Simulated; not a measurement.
# CH6OSn: nudged elastic band (part 2 of 2)

The same run, continued: CH6OSn; RKS B3LYP/def2-SVP. It belongs to a series of runs on one base structure; here: band between the two ends.

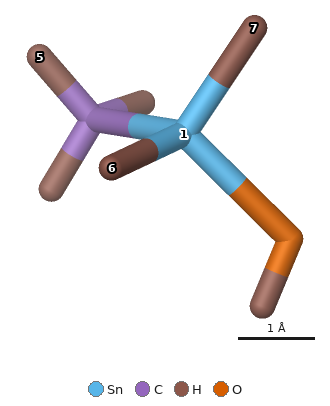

Fig. 1: The structure as given in the input (stick view, seen at a tilt; atoms are numbered from 1 in the order of the input). Sticks mark near contacts.

## The last band as extended XYZ, continued
```
9
Properties=species:S:1:pos:R:3:forces:R:3 image=6 energy=-9013.05672
Sn   -0.1492   -0.0961   -1.4266   -0.0198  -0.0328   0.0112
C     1.6290   -0.0910    2.0025   -0.0043  -0.0271  -0.0040
H     0.7615   -0.6516    1.6274   -0.0010  -0.0092  -0.0092
H     2.3751   -0.8014    2.3853    0.0138   0.0066   0.0121
H     1.3188    0.5905    2.8069   -0.0061   0.0019  -0.0013
H     2.0798    0.4925    1.1849    0.0088   0.0196   0.0079
H    -1.1683    1.1902   -0.6561   -0.0033   0.0074  -0.0057
O    -0.8986   -1.5880   -0.2844   -0.0015   0.0341  -0.0016
H    -1.5712   -1.2897    0.3448    0.0134  -0.0005  -0.0095
9
Properties=species:S:1:pos:R:3:forces:R:3 image=7 energy=-9013.07622
Sn   -0.5989   -0.2068   -1.7599   -0.0072   0.0010   0.0018
C     1.7350   -0.1606    2.0729    0.0013   0.0019  -0.0021
H     0.9781   -0.6679    1.4580    0.0023  -0.0021  -0.0011
H     2.4185   -0.9072    2.5018   -0.0005  -0.0034   0.0025
H     1.2456    0.3954    2.8857   -0.0006  -0.0024   0.0020
H     2.3106    0.5409    1.4507    0.0007  -0.0007   0.0040
H    -1.4269    1.2127   -0.9938   -0.0073   0.0012  -0.0081
O    -0.8998   -1.4314   -0.1800    0.0084  -0.0072   0.0033
H    -1.3852   -1.0197    0.5492    0.0031   0.0117  -0.0023
9
Properties=species:S:1:pos:R:3:forces:R:3 image=8 energy=-9013.08695
Sn   -0.9232   -0.1761   -1.9125    0.0032  -0.0036  -0.0062
C     1.8687   -0.2544    2.1464    0.0070  -0.0025  -0.0201
H     1.1255   -0.6367    1.4319   -0.0056  -0.0019   0.0087
H     2.3826   -1.0979    2.6296   -0.0030   0.0003   0.0054
H     1.3737    0.3585    2.9141   -0.0005  -0.0041   0.0018
H     2.6082    0.3611    1.6132    0.0067   0.0050   0.0081
H    -2.0233    1.1067   -1.2575   -0.0101   0.0039  -0.0003
O    -0.7650   -1.1543   -0.1508   -0.0007   0.0016   0.0110
H    -1.2703   -0.7516    0.5703    0.0029   0.0013  -0.0083
9
Properties=species:S:1:pos:R:3:forces:R:3 image=9 energy=-9013.09272
Sn   -1.0642   -0.0532   -1.9936    0.0026  -0.0015   0.0029
C     1.9716   -0.2959    2.2112   -0.0054   0.0013   0.0006
H     1.2325   -0.5403    1.4342    0.0000   0.0026   0.0015
H     2.1985   -1.1944    2.8034    0.0039  -0.0016  -0.0008
H     1.5732    0.4845    2.8768    0.0006  -0.0014  -0.0017
H     2.8957    0.0696    1.7396    0.0029  -0.0026   0.0023
H    -2.5760    0.7576   -1.4068   -0.0040  -0.0029  -0.0001
O    -0.6110   -0.8445   -0.1902    0.0002   0.0011  -0.0040
H    -1.2434   -0.6279    0.5101   -0.0010   0.0050  -0.0007
9
Properties=species:S:1:pos:R:3:forces:R:3 image=10 energy=-9013.09615
Sn   -1.1492    0.0788   -2.0539   -0.0003  -0.0001  -0.0005
C     2.0385   -0.3490    2.2657    0.0000  -0.0003   0.0005
H     1.2853   -0.3730    1.4646    0.0003   0.0004  -0.0001
H     2.0527   -1.3136    2.7944   -0.0002  -0.0002  -0.0003
H     1.7995    0.4521    2.9810    0.0002  -0.0003   0.0000
H     3.0321   -0.1607    1.8327   -0.0001  -0.0002   0.0000
H    -2.8978    0.2033   -1.5904   -0.0001  -0.0010  -0.0002
O    -0.5367   -0.3717   -0.1828   -0.0001   0.0011   0.0007
H    -1.2474   -0.4108    0.4734    0.0002   0.0005  -0.0001
```

This output came from the following input.

## The input
```yaml
crystal:
  periodic: [false, false, false]
  atoms:
    - { symbol: Sn, position_ang: [0.359884, 0.072083, 0.084617] }
    - { symbol: C, position_ang: [1.021671, 0.002781, 2.148754] }
    - { symbol: H, position_ang: [0.149613, 0.055331, 2.816233] }
    - { symbol: H, position_ang: [1.572094, -0.929002, 2.343583] }
    - { symbol: H, position_ang: [1.683471, 0.858036, 2.353072] }
    - { symbol: H, position_ang: [1.684131, -0.127211, -1.010403] }
    - { symbol: H, position_ang: [-0.553612, 1.483315, -0.266193] }
    - { symbol: O, position_ang: [-0.974198, -1.391451, -0.249092] }
    - { symbol: H, position_ang: [-0.566155, -2.268481, -0.235871] }
basis:
  gaussian: { orbitals: def2-SVP }
hamiltonian:
  xc: b3lyp
neb:
  order_check: false
  images: 9
  f_tol: 0.05
  max_iterations: 60
  final_atoms:
    - { symbol: Sn, position_ang: [-1.14922293, 0.07876542, -2.05389381] }
    - { symbol: C, position_ang: [2.03853349, -0.34897625, 2.2656912] }
    - { symbol: H, position_ang: [1.28525384, -0.37299078, 1.46459958] }
    - { symbol: H, position_ang: [2.0527135, -1.31356452, 2.79438876] }
    - { symbol: H, position_ang: [1.79949037, 0.45205253, 2.9810006] }
    - { symbol: H, position_ang: [3.0320557, -0.16069508, 1.83274405] }
    - { symbol: H, position_ang: [-2.89779638, 0.20331767, -1.59040313] }
    - { symbol: O, position_ang: [-0.53672762, -0.37170786, -0.18284581] }
    - { symbol: H, position_ang: [-1.24740097, -0.41080013, 0.47341856] }
  initial_path:
    images:
      - { positions_ang: [[0.359884, 0.072083, 0.084617], [1.021671, 0.002781, 2.148754], [0.149613, 0.055331, 2.816233], [1.572094, -0.929002, 2.343583], [1.683471, 0.858036, 2.353072], [1.684131, -0.127211, -1.010403], [-0.553612, 1.483315, -0.266193], [-0.974198, -1.391451, -0.249092], [-0.566155, -2.268481, -0.235871]] }
      - { positions_ang: [[0.2922518, 0.06208198, 0.06666443], [1.09272442, -0.00274262, 2.10183308], [0.19346291, -0.02449427, 2.70338088], [1.68487059, -0.89213762, 2.33194703], [1.66649548, 0.88360856, 2.34563376], [1.7271568, -0.09939568, -0.71169186], [-0.59985971, 1.47778069, -0.32666816], [-0.95602223, -1.42531976, -0.34338438], [-0.72418106, -2.2239803, -0.18301478]] }
      - { positions_ang: [[0.2246196, 0.05208095, 0.04871186], [1.16377784, -0.00826625, 2.05491216], [0.23731282, -0.10431953, 2.59052876], [1.79764718, -0.85527324, 2.32031107], [1.64951996, 0.90918113, 2.33819553], [1.77018261, -0.07158035, -0.41298072], [-0.64610743, 1.47224639, -0.38714332], [-0.93784647, -1.45918851, -0.43767676], [-0.88220713, -2.17947959, -0.13015857]] }
      - { positions_ang: [[0.15698741, 0.04207993, 0.03075929], [1.23483127, -0.01378987, 2.00799124], [0.28116273, -0.1841448, 2.47767664], [1.91042376, -0.81840885, 2.3086751], [1.63254445, 0.93475369, 2.33075729], [1.81320841, -0.04376503, -0.11426958], [-0.69235514, 1.46671208, -0.44761848], [-0.9196707, -1.49305727, -0.53196914], [-1.04023319, -2.13497889, -0.07730235]] }
      - { positions_ang: [[0.08935521, 0.03207891, 0.01280672], [1.30588469, -0.01931349, 1.96107032], [0.32501265, -0.26397007, 2.36482452], [2.02320035, -0.78154447, 2.29703913], [1.61556893, 0.96032626, 2.32331906], [1.85623422, -0.0159497, 0.18444156], [-0.73860285, 1.46117778, -0.50809364], [-0.90149494, -1.52692602, -0.62626152], [-1.19825925, -2.09047818, -0.02444613]] }
      - { positions_ang: [[0.02172301, 0.02207788, -0.00514585], [1.37693811, -0.02483711, 1.9141494], [0.36886256, -0.34379533, 2.2519724], [2.13597694, -0.74468009, 2.28540317], [1.59859341, 0.98589882, 2.31588082], [1.89926002, 0.01186562, 0.4831527], [-0.78485057, 1.45564347, -0.5685688], [-0.88331917, -1.56079478, -0.7205539], [-1.35628532, -2.04597748, 0.02841008]] }
      - { positions_ang: [[-0.21246618, 0.03341539, -0.41489544], [1.50925719, -0.08966494, 1.98445776], [0.55214081, -0.34963442, 2.09449783], [2.11932425, -0.85845698, 2.38720028], [1.6387728, 0.87912956, 2.44890477], [2.12581916, -0.02264652, 0.75307097], [-1.20743973, 1.20517831, -0.77293567], [-0.81400086, -1.32297739, -0.61301228], [-1.33450845, -1.71894201, 0.11741178]] }
      - { positions_ang: [[-0.44665537, 0.0447529, -0.82464503], [1.64157626, -0.15449277, 2.05476612], [0.73541907, -0.35547351, 1.93702327], [2.10267156, -0.97223386, 2.4889974], [1.67895219, 0.7723603, 2.58192873], [2.35237829, -0.05715866, 1.02298924], [-1.63002889, 0.95471315, -0.97730254], [-0.74468255, -1.08516001, -0.50547066], [-1.31273158, -1.39190654, 0.20641347]] }
      - { positions_ang: [[-0.68084455, 0.05609041, -1.23439463], [1.77389534, -0.21932059, 2.12507448], [0.91869733, -0.3613126, 1.77954871], [2.08601888, -1.08601075, 2.59079452], [1.71913159, 0.66559105, 2.71495269], [2.57893743, -0.0916708, 1.29290751], [-2.05261805, 0.70424799, -1.1816694], [-0.67536424, -0.84734263, -0.39792905], [-1.29095471, -1.06487107, 0.29541517]] }
      - { positions_ang: [[-0.91503374, 0.06742791, -1.64414422], [1.90621442, -0.28414842, 2.19538284], [1.10197558, -0.36715169, 1.62207414], [2.06936619, -1.19978764, 2.69259164], [1.75931098, 0.55882179, 2.84797664], [2.80549657, -0.12618294, 1.56282578], [-2.47520721, 0.45378283, -1.38603627], [-0.60604593, -0.60952524, -0.29038743], [-1.26917784, -0.7378356, 0.38441687]] }
      - { positions_ang: [[-1.14922293, 0.07876542, -2.05389381], [2.03853349, -0.34897625, 2.2656912], [1.28525384, -0.37299078, 1.46459958], [2.0527135, -1.31356452, 2.79438876], [1.79949037, 0.45205253, 2.9810006], [3.0320557, -0.16069508, 1.83274405], [-2.89779638, 0.20331767, -1.59040313], [-0.53672762, -0.37170786, -0.18284581], [-1.24740097, -0.41080013, 0.47341856]] }
```

Launch command:
```bash
dft run input.yaml --threads 2 --pin off --max-ram 3072MiB --backend cpu --events-out ev --progress --plain --runs-dir out
```

## Results in brief

| quantity | value |
| --- | --- |
| outcome | converged |
| highest image above the start | 2.409 eV |
| highest image above the end | 2.900 eV |
| hardware | 2 threads of Arm Neoverse V1, 24 GiB of memory available, shared host |
| wall time | 10 min (CPU time 19 min) |
| peak memory | 0.18 GiB |

## Remarks

Whether the highest image is a saddle point, and of what order, was not checked.
